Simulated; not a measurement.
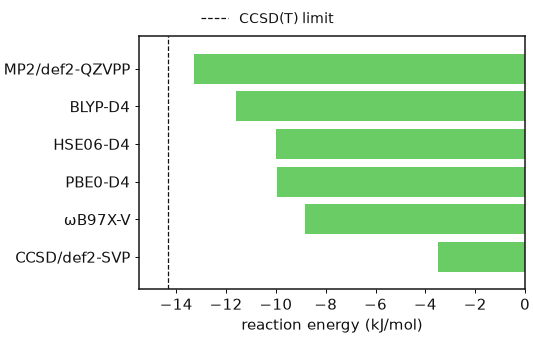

Electronic reaction energy of CH₃ClO₂Si (O[Si]1(Cl)CO1) + GaBrF₂ ([F][Ga]([F])[Br]) → CH₂ClFOSi (F[Si]1(Cl)CO1) + GaHOBrF ([OH][Ga]([F])[Br]) (SMILES in brackets) at several levels (functionals in def2-TZVPP unless a basis is named), isolated molecules at PBE0-D4 triple-zeta geometries, minima by their frequencies, no zero-point or thermal terms. The line is frozen-core CCSD(T) at the basis limit (MP2 extrapolated from triple and quadruple zeta, plus CCSD(T) less MP2 in a smaller set). The distance of MP2/def2-QZVPP and CCSD/def2-SVP to the limit includes basis error.

> What do zero-point energy and temperature add?

Zero-point change 0.8 kJ/mol; at 298.15 K and 1 bar the CCSD(T) limit plus thermal terms gives an enthalpy of reaction of −13.8 and a free energy of −15.0 kJ/mol (harmonic PBE0-D4 modes, ideal gas).

> Give the values.

| level | kJ/mol | less CCSD(T) limit |
| --- | --- | --- |
| MP2/def2-QZVPP | −13.3 | 1.0 |
| BLYP-D4 | −11.6 | 2.8 |
| HSE06-D4 | −10.0 | 4.4 |
| PBE0-D4 | −9.9 | 4.4 |
| ωB97X-V | −8.8 | 5.5 |
| CCSD/def2-SVP | −3.5 | 10.8 |
| CCSD(T) limit | −14.3 | 0.0 |

Caveats: no scalar relativity up to krypton; outer-core shells are correlated without core-valence functions, which makes the correlated values less sure.
